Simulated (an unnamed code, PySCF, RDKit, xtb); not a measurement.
# C5H8ClFO: ranking a sample of isomers, part 2 of 2

Which of a sample of isomers of C5H8ClFO is the most stable in the gas at 298.15 K, and what are its properties? The sample is small against all isomers, and the most stable one of this formula need not be in it.

xtb, the unnamed code and PySCF; isolated molecules. The steps go on from the part before.

### Step 10. c347a at MP2/def2-TZVPP

input.yaml

```yaml
crystal:
  periodic: [false, false, false]
  atoms:
    - {symbol: C, position_ang: [-1.641367, 0.157915, -1.984820]}
    - {symbol: C, position_ang: [-1.121052, -0.942499, -1.054768]}
    - {symbol: C, position_ang: [-2.092024, -1.169506, 0.108104]}
    - {symbol: C, position_ang: [0.258455, -0.556112, -0.512661]}
    - {symbol: C, position_ang: [-0.928078, -2.231205, -1.830703]}
    - {symbol: Cl, position_ang: [-2.439278, -2.864695, -2.557872]}
    - {symbol: F, position_ang: [0.152030, 0.609005, 0.203309]}
    - {symbol: O, position_ang: [0.090905, -2.815643, -1.982030]}
    - {symbol: H, position_ang: [-1.675231, 1.103750, -1.426351]}
    - {symbol: H, position_ang: [-0.980132, 0.295613, -2.853935]}
    - {symbol: H, position_ang: [-2.650020, -0.078373, -2.348796]}
    - {symbol: H, position_ang: [-3.099611, -1.403792, -0.260106]}
    - {symbol: H, position_ang: [-2.136571, -0.253319, 0.713297]}
    - {symbol: H, position_ang: [-1.757054, -1.993529, 0.756439]}
    - {symbol: H, position_ang: [0.972295, -0.403151, -1.337716]}
    - {symbol: H, position_ang: [0.652387, -1.345121, 0.147617]}
basis:
  gaussian:
    orbitals: def2-TZVPP
correlation:
  method: mp2
  frozen_orbitals: {Cl: 5, H: 0, O: 1, C: 1, F: 1}
```

The run is started by

```bash
$ dft run input.yaml --threads 4 --pin off --max-ram 7830MiB --events-out events.jsonl --progress --plain --runs-dir runs
```

The log of the run, shortened:

```text
Warning: RAYON_NUM_THREADS=4 ignored (pool sized by the plan → 4); use --threads N
Functional definition: HF
  name "HF"
[...]
2240 factors; integrals over basis functions are off by at most 8.6e-4 eV
[...]
mean field -22529.96302556 eV, -827.9608698320 hartree, gradient 1.7e-6 eV, S^2 0.000000; 0 other end points of the search recorded, 0 dependent functions left out
12 core orbitals not correlated: weight in the atoms' cores, before any rotation towards them, 1.000 or more for the frozen orbitals, at most 0.000 for the correlated occupied ones
reference -22529.96302556 eV, -827.9608698320 hartree; 24, 24 occupied and 335, 335 virtual orbitals, 2240 factors
second order -41.32005593 eV of doubles, -0.00000000 eV of singles
Total energy: -22571.28308150 eV, -829.4793538798 hartree
```

Run time: 13 s. Hardware: 4 threads of Arm Neoverse V1, shared host; peak memory 1.6 GiB.

### Step 11. c774c at CCSD(T)/def2-SVP

input.yaml

```yaml
crystal:
  periodic: [false, false, false]
  atoms:
    - {symbol: C, position_ang: [-2.328648, 0.426716, 0.207510]}
    - {symbol: C, position_ang: [-1.239843, 1.161563, 0.972003]}
    - {symbol: C, position_ang: [-0.135765, 0.257496, 1.540708]}
    - {symbol: C, position_ang: [0.725668, -0.386983, 0.463454]}
    - {symbol: C, position_ang: [-0.676008, -0.822073, 2.440138]}
    - {symbol: Cl, position_ang: [-1.589608, -0.173093, 3.837230]}
    - {symbol: F, position_ang: [1.258149, 0.594677, -0.331638]}
    - {symbol: O, position_ang: [-0.544782, -1.990908, 2.300743]}
    - {symbol: H, position_ang: [-1.930091, -0.125602, -0.657043]}
    - {symbol: H, position_ang: [-3.074078, 1.137565, -0.177631]}
    - {symbol: H, position_ang: [-2.863472, -0.290886, 0.850188]}
    - {symbol: H, position_ang: [-1.681915, 1.727875, 1.805351]}
    - {symbol: H, position_ang: [-0.739357, 1.893858, 0.320420]}
    - {symbol: H, position_ang: [0.513964, 0.886453, 2.174813]}
    - {symbol: H, position_ang: [1.545645, -0.966073, 0.916724]}
    - {symbol: H, position_ang: [0.131003, -1.072303, -0.161482]}
basis:
  gaussian:
    orbitals: def2-SVP
correlation:
  method: ccsd_t
  frozen_orbitals: {Cl: 5, H: 0, O: 1, C: 1, F: 1}
```

The run is started by

```bash
$ dft run input.yaml --threads 4 --pin off --max-ram 7830MiB --events-out events.jsonl --progress --plain --runs-dir runs
```

The log of the run, shortened:

```text
Warning: RAYON_NUM_THREADS=4 ignored (pool sized by the plan → 4); use --threads N
[... 2 set-up lines as earlier in the session ...]
[...]
1565 factors; integrals over basis functions are off by at most 1.1e-3 eV
[...]
mean field -22513.97223590 eV, -827.3732191507 hartree, gradient 2.0e-6 eV, S^2 0.000000; 0 other end points of the search recorded, 0 dependent functions left out
12 core orbitals not correlated: weight in the atoms' cores, before any rotation towards them, 1.000 or more for the frozen orbitals, at most 0.000 for the correlated occupied ones
reference -22513.97223590 eV, -827.3732191507 hartree; 24, 24 occupied and 120, 120 virtual orbitals, 1565 factors
second order -32.55839135 eV of doubles, -0.00000000 eV of singles
cycle   1  -33.29837108 eV  change   -7.4e-1 eV  update   1.3e-1
[...]
cycle   9  -34.32236216 eV  change   -1.4e-5 eV  update   5.0e-5
perturbative correction -1.03717862 eV, -0.0381156114 hartree
Total energy: -22549.33177668 eV, -828.6726583069 hartree
```

Wall time 57 s (4 threads of Arm Neoverse V1, shared host); peak memory 1.7 GiB.

### Step 12. Free energies and the winner

Energies in kcal/mol from c347a; G adds the thermal terms to the CCSD(T)/def2-SVP + MP2/def2-TZVPP - MP2/def2-SVP energy. The columns left of the relaxed level are at the tight-binding geometries.

| label | SMILES | spin | GFN2-xTB | HF/STO-3G | r2SCAN-D4/def2-SVP | PBE0-D3(BJ)/def2-SVP | HF/def2-SVP | MP2/def2-SVP | CCSD(T)/def2-SVP + MP2/def2-TZVPP - MP2/def2-SVP | G | share at equilibrium | T1 |
| --- | --- | --- | --- | --- | --- | --- | --- | --- | --- | --- | --- | --- |
| c347a | CC(C)(CF)C(=O)Cl | singlet | 0.0 | 0.0 | 0.0 | 0.0 | 0.0 | 0.0 | 0.0 | 0.0 | 98.5 % | 0.012 |
| c774c | CC[C@H](CF)C(=O)Cl | singlet | 2.6 | 0.9 | 2.4 | 1.7 | 1.0 | 3.4 | 2.6 | 2.5 | 1.5 % | 0.012 |
| c888d | F[C@@H]1OCC[C@@H]1CCl | singlet | -4.7 | -24.4 | 6.3 | 2.9 | 1.4 | 9.8 | 4.5 | 6.6 | < 0.1 % | 0.010 |
| c517b | C[C@@H]1CO[C@@H](F)[C@H]1Cl | singlet | -5.0 | -23.6 | 7.1 | 3.4 | 3.0 | 9.6 | 5.2 | 7.3 | < 0.1 % | 0.010 |

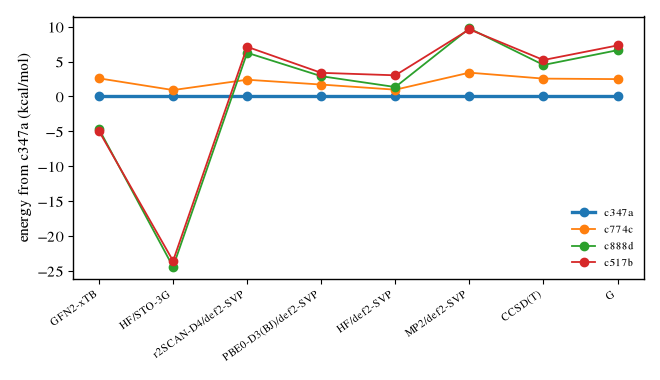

The finalists at each level, measured from c347a.

Lowest found: c347a, `CC(C)(CF)C(=O)Cl`, a singlet. Bond lengths: C1–C2 1.532 Å, C2–C3 1.532 Å, C2–C4 1.532 Å, C2–C5 1.517 Å, C5–Cl6 1.793 Å, C4–F7 1.372 Å, C5–O8 1.184 Å, C1–H9 1.099 Å, C1–H10 1.101 Å, C1–H11 1.098 Å, C3–H12 1.098 Å, C3–H13 1.099 Å, C3–H14 1.101 Å, C4–H15 1.102 Å, C4–H16 1.102 Å. Some angles: C1–C2–C3 110.6°, C1–C2–C4 109.9°, C1–C2–C5 110.1°, C3–C2–C4 109.9°, C3–C2–C5 110.1°, C4–C2–C5 106.3°, C2–C4–F7 109.2°, C2–C5–Cl6 113.6°, C2–C5–O8 126.5°, Cl6–C5–O8 119.9°.

```xyz
16

C    -1.6414    0.1579   -1.9848
C    -1.1211   -0.9425   -1.0548
C    -2.0920   -1.1695    0.1081
C     0.2585   -0.5561   -0.5127
C    -0.9281   -2.2312   -1.8307
Cl   -2.4393   -2.8647   -2.5579
F     0.1520    0.6090    0.2033
O     0.0909   -2.8156   -1.9820
H    -1.6752    1.1038   -1.4264
H    -0.9801    0.2956   -2.8539
H    -2.6500   -0.0784   -2.3488
H    -3.0996   -1.4038   -0.2601
H    -2.1366   -0.2533    0.7133
H    -1.7571   -1.9935    0.7564
H     0.9723   -0.4032   -1.3377
H     0.6524   -1.3451    0.1476
```

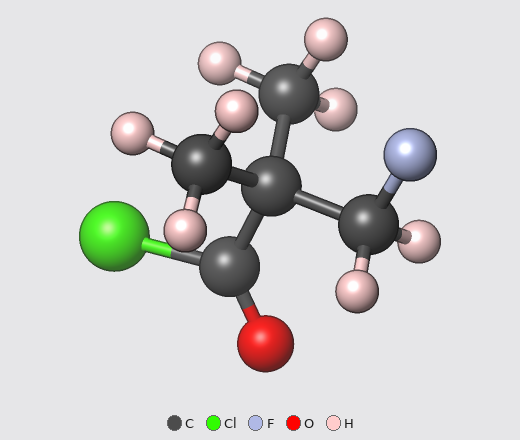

The lowest structure found, seen from a chosen angle (carbon dark grey, chlorine green, fluorine light blue, oxygen red, hydrogen pink).

### Step 13. Density, orbitals and dipole (PBE0/def2-SVPD)

input.yaml

```yaml
basis:
  gaussian: {orbitals: def2-SVPD}
crystal:
  periodic: [false, false, false]
  atoms:
    - symbol: C
      position_ang: [-1.641367, 0.157915, -1.984820]
    - symbol: C
      position_ang: [-1.121052, -0.942499, -1.054768]
    - symbol: C
      position_ang: [-2.092024, -1.169506, 0.108104]
    - symbol: C
      position_ang: [0.258455, -0.556112, -0.512661]
    - symbol: C
      position_ang: [-0.928078, -2.231205, -1.830703]
    - symbol: Cl
      position_ang: [-2.439278, -2.864695, -2.557872]
    - symbol: F
      position_ang: [0.152030, 0.609005, 0.203309]
    - symbol: O
      position_ang: [0.090905, -2.815643, -1.982030]
    - symbol: H
      position_ang: [-1.675231, 1.103750, -1.426351]
    - symbol: H
      position_ang: [-0.980132, 0.295613, -2.853935]
    - symbol: H
      position_ang: [-2.650020, -0.078373, -2.348796]
    - symbol: H
      position_ang: [-3.099611, -1.403792, -0.260106]
    - symbol: H
      position_ang: [-2.136571, -0.253319, 0.713297]
    - symbol: H
      position_ang: [-1.757054, -1.993529, 0.756439]
    - symbol: H
      position_ang: [0.972295, -0.403151, -1.337716]
    - symbol: H
      position_ang: [0.652387, -1.345121, 0.147617]
hamiltonian: {xc: pbe0}
output: {forces: true, orbitals: {seedname: orbitals}}
```

The run is started by

```bash
$ dft run input.yaml --threads 4 --pin off --max-ram 7830MiB --events-out events.jsonl --progress --plain --runs-dir runs
```

The log of the run, shortened:

```text
Warning: RAYON_NUM_THREADS=4 ignored (pool sized by the plan → 4); use --threads N
[... 2 set-up lines as earlier in the session ...]
[...]
2013 factors; their error is unknown
[...]
mean field -22576.66136730 eV, -829.6770022376 hartree, gradient 4.1e-5 eV, S^2 0.000000; 0 other end points of the search recorded, 0 dependent functions left out
[...]
reference -22576.66141103 eV, -829.6770038446 hartree; 36, 36 occupied and 201, 201 virtual orbitals, 2013 factors
[...]
Atom 11 at    -3.099611    -1.403792    -0.260106 Å, force     0.055177     0.032632     0.037750 eV/Å
Atom 12 at    -2.136571    -0.253319     0.713297 Å, force    -0.024000    -0.046087    -0.026960 eV/Å
Atom 13 at    -1.757054    -1.993529     0.756439 Å, force    -0.024487     0.040594    -0.035668 eV/Å
Atom 14 at     0.972295    -0.403151    -1.337716 Å, force    -0.033280     0.050774     0.089899 eV/Å
Atom 15 at     0.652387    -1.345121     0.147617 Å, force    -0.013849     0.107639     0.000307 eV/Å
Dipole moment:    -0.180794     0.230305     0.107190 e Å
```

Run time: 8.7 s. Hardware: 4 threads of Arm Neoverse V1, shared host; peak memory 0.92 GiB.

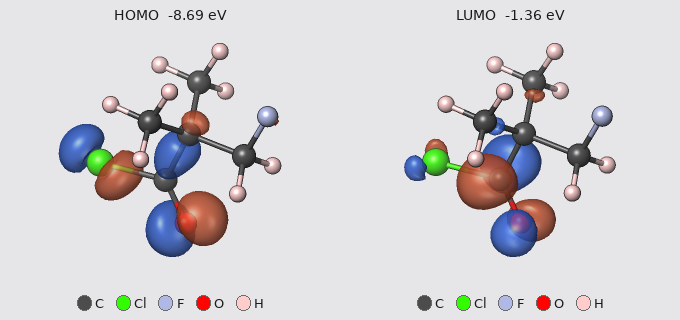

Frontier orbitals of this run, surfaces at ±0.2 Å^-3/2.

### Step 14. Electronic excitations (TD-PBE0/def2-SVPD)

An in-house driver calls PySCF's response routines at TD-PBE0/def2-SVPD; it has no typed input.

The log of the run:

```text
coarse grid: 14192 points
cycle   1  E = -829.4207656023  dE =  9.179e-01  |g| = 8.639e-01  |ddm| = 6.787e+00
cycle   2  E = -828.9356179233  dE =  4.851e-01  |g| = 1.830e+00  |ddm| = 3.872e+00
cycle   3  E = -829.5600437337  dE = -6.244e-01  |g| = 2.217e-01  |ddm| = 2.760e+00
cycle   4  E = -829.5700871021  dE = -1.004e-02  |g| = 8.389e-02  |ddm| = 4.747e-01
cycle   5  E = -829.5714332734  dE = -1.346e-03  |g| = 2.098e-02  |ddm| = 1.637e-01
cycle   6  E = -829.5715291480  dE = -9.587e-05  |g| = 5.667e-03  |ddm| = 5.602e-02
cycle   7  E = -829.5715360513  dE = -6.903e-06  |g| = 1.473e-03  |ddm| = 1.341e-02
final grid: 133576 points
cycle   8  E = -829.6769859904  dE = -4.013e-05  |g| = 1.327e-02  |ddm| = 3.288e-01
cycle   9  E = -829.6768933106  dE =  9.268e-05  |g| = 2.551e-02  |ddm| = 6.251e-02
cycle  10  E = -829.6770215045  dE = -1.282e-04  |g| = 2.828e-03  |ddm| = 3.661e-02
cycle  11  E = -829.6770232228  dE = -1.718e-06  |g| = 3.725e-04  |ddm| = 4.509e-03
cycle  12  E = -829.6770232453  dE = -2.257e-08  |g| = 1.620e-04  |ddm| = 1.319e-03
cycle  13  E = -829.6770232500  dE = -4.669e-09  |g| = 4.215e-05  |ddm| = 4.083e-04
cycle  14  E = -829.6770232504  dE = -3.679e-10  |g| = 1.127e-05  |ddm| = 1.578e-04
converged SCF energy = -829.6770232504

Static polarisability (au): isotropic 78.062, principal 68.388 77.331 88.465

Singlet excitations
state   eV       nm        f      main configurations
  1   5.1266    241.8   0.00051   H->L 0.98
  2   6.3834    194.2   0.00000   H-1->L 0.98
  3   6.7798    182.9   0.00838   H-2->L 0.82, H->L+1 0.12
  4   7.0695    175.4   0.00251   H-3->L 0.98
  5   7.3644    168.4   0.02972   H-4->L 0.92
  6   7.8186    158.6   0.07986   H->L+1 0.41, H-5->L 0.29, H-1->L+1 0.13
  7   7.9350    156.2   0.02540   H-5->L 0.67, H->L+1 0.15, H-1->L+1 0.09
  8   8.0521    154.0   0.00346   H-2->L+1 0.79, H-2->L+2 0.16

Triplet excitations (Tamm-Dancoff, eV): 4.5688 5.7612 6.2217
```

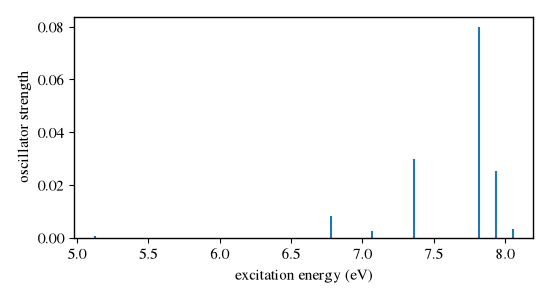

Vertical excitations as sticks.

The roots found:

| excited state | energy (eV) | strength |
| --- | --- | --- |
| 1 | 5.127 | 0.0005 |
| 2 | 6.383 | 0.0000 |
| 3 | 6.780 | 0.0084 |
| 4 | 7.069 | 0.0025 |
| 5 | 7.364 | 0.0297 |
| 6 | 7.819 | 0.0799 |
| 7 | 7.935 | 0.0254 |
| 8 | 8.052 | 0.0035 |

### Step 15. NMR shieldings (GIAO PBE0/pcSseg-1)

An in-house driver calls PySCF's response routines at GIAO PBE0/pcSseg-1; it has no typed input.

The log of the run:

```text
coarse grid: 14192 points
cycle   1  E = -829.7817631765  dE =  9.863e-01  |g| = 9.084e-01  |ddm| = 3.462e+00
cycle   2  E = -829.2868112772  dE =  4.950e-01  |g| = 1.886e+00  |ddm| = 1.993e+00
cycle   3  E = -829.9282138585  dE = -6.414e-01  |g| = 2.392e-01  |ddm| = 1.496e+00
cycle   4  E = -829.9393133762  dE = -1.110e-02  |g| = 8.916e-02  |ddm| = 2.875e-01
cycle   5  E = -829.9406906936  dE = -1.377e-03  |g| = 2.100e-02  |ddm| = 8.413e-02
cycle   6  E = -829.9407804799  dE = -8.979e-05  |g| = 6.274e-03  |ddm| = 2.590e-02
cycle   7  E = -829.9407885924  dE = -8.112e-06  |g| = 1.744e-03  |ddm| = 6.839e-03
final grid: 133576 points
cycle   8  E = -830.0066628911  dE = -3.740e-05  |g| = 1.432e-02  |ddm| = 4.510e-02
cycle   9  E = -830.0065615389  dE =  1.014e-04  |g| = 2.725e-02  |ddm| = 3.117e-02
cycle  10  E = -830.0067022141  dE = -1.407e-04  |g| = 3.085e-03  |ddm| = 2.091e-02
cycle  11  E = -830.0067041782  dE = -1.964e-06  |g| = 4.568e-04  |ddm| = 2.418e-03
cycle  12  E = -830.0067042099  dE = -3.175e-08  |g| = 1.694e-04  |ddm| = 5.848e-04
cycle  13  E = -830.0067042146  dE = -4.706e-09  |g| = 4.104e-05  |ddm| = 1.632e-04
cycle  14  E = -830.0067042150  dE = -3.140e-10  |g| = 1.176e-05  |ddm| = 5.749e-05
converged SCF energy = -830.0067042150

GIAO shielding tensors (ppm)
atom      isotropic    diamagn.    paramagn.     s11        s22        s33       span
  0 C      160.706     245.730     -85.023    141.604    156.829    183.685     42.081
  1 C      131.163     252.087    -120.925    108.900    118.500    166.087     57.187
  2 C      160.703     246.284     -85.581    141.590    156.832    183.687     42.097
  3 C       96.286     240.671    -144.386     66.905     81.548    140.405     73.500
  4 C       -4.090     252.696    -256.786   -113.367     37.425     63.673    177.040
  5 Cl     514.700    1144.593    -629.892    120.813    472.774    950.515    829.702
  6 F      431.836     476.009     -44.174    401.380    437.182    456.945     55.565
  7 O     -248.167     398.729    -646.896   -622.442   -363.947    241.889    864.331
  8 H       29.690      29.768      -0.077     25.495     28.601     34.975      9.480
  9 H       30.312      29.244       1.069     26.723     27.060     37.155     10.432
 10 H       29.772      29.240       0.532     25.719     29.292     34.305      8.586
 11 H       29.771      29.538       0.233     25.717     29.292     34.304      8.587
 12 H       29.690      30.139      -0.449     25.496     28.599     34.975      9.479
 13 H       30.312      29.626       0.686     26.720     27.061     37.155     10.435
 14 H       26.924      30.848      -3.924     22.655     27.715     30.402      7.746
 15 H       26.924      30.826      -3.902     22.656     27.714     30.401      7.746
```

Isotropic shieldings, averaged over atoms that the bond graph makes equivalent (absolute, not shifts):

| atoms | shielding (ppm) |
| --- | --- |
| C1, C3 | 160.7 |
| C2 | 131.2 |
| C4 | 96.3 |
| C5 | -4.1 |
| Cl6 | 514.7 |
| F7 | 431.8 |
| O8 | -248.2 |
| H9, H10, H11, H12, H13, H14 | 29.92 |
| H15, H16 | 26.92 |

### Step 16. The cation at the same geometry (PBE0/def2-SVPD)

input.yaml: that of step 13 with these lines changed.

```diff
@@ -1,3 +1 @@
-basis:
-  gaussian: {orbitals: def2-SVPD}
 crystal:
@@ -37,3 +35,10 @@
       position_ang: [0.652387, -1.345121, 0.147617]
-hamiltonian: {xc: pbe0}
-output: {forces: true, orbitals: {seedname: orbitals}}
+basis:
+  gaussian:
+    orbitals: def2-SVPD
+total_charge: 1
+magnetization:
+  spin_polarized: true
+  initial_magnetization: 1
+hamiltonian:
+  xc: {name: PBE0}
```

The run is started by

```bash
$ dft run input.yaml --threads 4 --pin off --max-ram 7830MiB --events-out events.jsonl --progress --plain --runs-dir runs
```

The log of the run, shortened:

```text
Warning: RAYON_NUM_THREADS=4 ignored (pool sized by the plan → 4); use --threads N
[... 2 set-up lines as earlier in the session ...]
[...]
2013 factors; their error is unknown
[...]
mean field -22565.96563891 eV, -829.2839414692 hartree, gradient 3.4e-5 eV, S^2 0.759458; 5 other end points of the search recorded, 0 dependent functions left out
reference -22565.96568396 eV, -829.2839431247 hartree; 36, 35 occupied and 201, 202 virtual orbitals, 2013 factors
Total energy: -22565.96568396 eV, -829.2839431247 hartree
```

Wall time 21 s (4 threads of Arm Neoverse V1, shared host); peak memory 1.2 GiB.

Difference from the parent: 10.70 eV.

### Step 17. The anion at the same geometry (PBE0/def2-SVPD)

input.yaml

```yaml
crystal:
  periodic: [false, false, false]
  atoms:
    - {symbol: C, position_ang: [-1.641367, 0.157915, -1.984820]}
    - {symbol: C, position_ang: [-1.121052, -0.942499, -1.054768]}
    - {symbol: C, position_ang: [-2.092024, -1.169506, 0.108104]}
    - {symbol: C, position_ang: [0.258455, -0.556112, -0.512661]}
    - {symbol: C, position_ang: [-0.928078, -2.231205, -1.830703]}
    - {symbol: Cl, position_ang: [-2.439278, -2.864695, -2.557872]}
    - {symbol: F, position_ang: [0.152030, 0.609005, 0.203309]}
    - {symbol: O, position_ang: [0.090905, -2.815643, -1.982030]}
    - {symbol: H, position_ang: [-1.675231, 1.103750, -1.426351]}
    - {symbol: H, position_ang: [-0.980132, 0.295613, -2.853935]}
    - {symbol: H, position_ang: [-2.650020, -0.078373, -2.348796]}
    - {symbol: H, position_ang: [-3.099611, -1.403792, -0.260106]}
    - {symbol: H, position_ang: [-2.136571, -0.253319, 0.713297]}
    - {symbol: H, position_ang: [-1.757054, -1.993529, 0.756439]}
    - {symbol: H, position_ang: [0.972295, -0.403151, -1.337716]}
    - {symbol: H, position_ang: [0.652387, -1.345121, 0.147617]}
basis:
  gaussian:
    orbitals: def2-SVPD
total_charge: -1
magnetization:
  spin_polarized: true
  initial_magnetization: 1
hamiltonian:
  xc: pbe0
scf:
  lower_state_search: "off"
```

The run is started by

```bash
$ dft run input.yaml --threads 4 --pin off --max-ram 7830MiB --events-out events.jsonl --progress --plain --runs-dir runs
```

The log of the run, shortened:

```text
Warning: RAYON_NUM_THREADS=4 ignored (pool sized by the plan → 4); use --threads N
[... 2 set-up lines as earlier in the session ...]
[...]
2013 factors; their error is unknown
[...]
mean field -22576.08410900 eV, -829.6557883863 hartree, gradient 4.3e-6 eV, S^2 0.754685; 0 other end points of the search recorded, 0 dependent functions left out
reference -22576.08415268 eV, -829.6557899914 hartree; 37, 36 occupied and 200, 201 virtual orbitals, 2013 factors
Total energy: -22576.08415268 eV, -829.6557899914 hartree
Checks for a lower state left out: stability, starts, cluster_reference, orbital_swaps, neighbouring_geometries, increment
```

It took 8.4 s on 4 threads of Arm Neoverse V1, shared host; peak memory 1 GiB.

Parent less the species with the added electron: -0.58 eV. The extra electron isn't bound at this geometry, so the number measures the basis, not the molecule.

### Step 18. The triplet at the same geometry (PBE0/def2-SVPD)

input.yaml: that of step 17 with these lines changed.

```diff
@@ -20,11 +20,4 @@
 basis:
-  gaussian:
-    orbitals: def2-SVPD
-total_charge: -1
-magnetization:
-  spin_polarized: true
-  initial_magnetization: 1
-hamiltonian:
-  xc: pbe0
-scf:
-  lower_state_search: "off"
+  gaussian: {orbitals: def2-SVPD}
+hamiltonian: {xc: {name: PBE0}}
+magnetization: {spin_polarized: true, initial_magnetization: 2}
```

The run is started by

```bash
$ dft run input.yaml --threads 4 --pin off --max-ram 7830MiB --events-out events.jsonl --progress --plain --runs-dir runs
```

The log of the run, shortened:

```text
Warning: RAYON_NUM_THREADS=4 ignored (pool sized by the plan → 4); use --threads N
[... 2 set-up lines as earlier in the session ...]
[...]
2013 factors; their error is unknown
[...]
mean field -22572.14424696 eV, -829.5110011268 hartree, gradient 3.4e-5 eV, S^2 2.009016; 2 other end points of the search recorded, 0 dependent functions left out
reference -22572.14429194 eV, -829.5110027798 hartree; 37, 35 occupied and 200, 202 virtual orbitals, 2013 factors
Total energy: -22572.14429194 eV, -829.5110027798 hartree
```

Wall time 15 s (4 threads of Arm Neoverse V1, shared host); peak memory 1.1 GiB.

It lies 4.52 eV above the singlet.

### Step 19. Results

This closing draws on all 2 parts.

| quantity | value |
| --- | --- |
| lowest structure found | CC(C)(CF)C(=O)Cl, singlet |
| next finalist | CC[C@H](CF)C(=O)Cl, singlet, 2.5 kcal/mol higher in G |
| share at equilibrium, among the finalists | 98.5 % |
| funnel | 49 starts, 46 minima at GFN2-xTB, 18 screening runs, 4 relaxed, 4 ranked |
| dipole moment (PBE0/def2-SVPD) | 1.50 D |
| HOMO energy (PBE0/def2-SVPD) | -8.69 eV |
| LUMO energy (PBE0/def2-SVPD) | -1.36 eV |
| HOMO–LUMO gap (PBE0/def2-SVPD) | 7.33 eV |
| lowest excitation (TD-PBE0/def2-SVPD) | 5.13 eV (f = 0.001) |
| strongest of the states computed, same level | 7.82 eV (f = 0.080) |
| lowest triplet excitation, same level, Tamm-Dancoff | 4.57 eV |
| vertical ionisation energy | 10.70 eV |
| vertical electron affinity | -0.58 eV (unbound: the value depends on the basis) |
| vertical triplet less singlet | +4.52 eV |

`CC(C)(CF)C(=O)Cl` comes out lowest. The margin, 2.5 kcal/mol, is modest. r2SCAN-D4/def2-SVP, PBE0-D3(BJ)/def2-SVP, HF/def2-SVP and MP2/def2-SVP already put its bonding pattern lowest among the structures in one piece; GFN2-xTB favours the singlet C[C@@H]1CO[C@@H](F)[C@H]1Cl; HF/STO-3G favours the singlet F[C@@H]1OCC[C@@H]1CCl. 26 minima inside the window were never screened. Lowest found is not proven lowest: the search is finite, and each finalist counts with one conformer. Only 14 drawn patterns were tried, so whole families of isomers are missing, and the result ranks this sample alone. The lowest isomer need not be the one that is made and kept in a bottle, which depends on barriers.
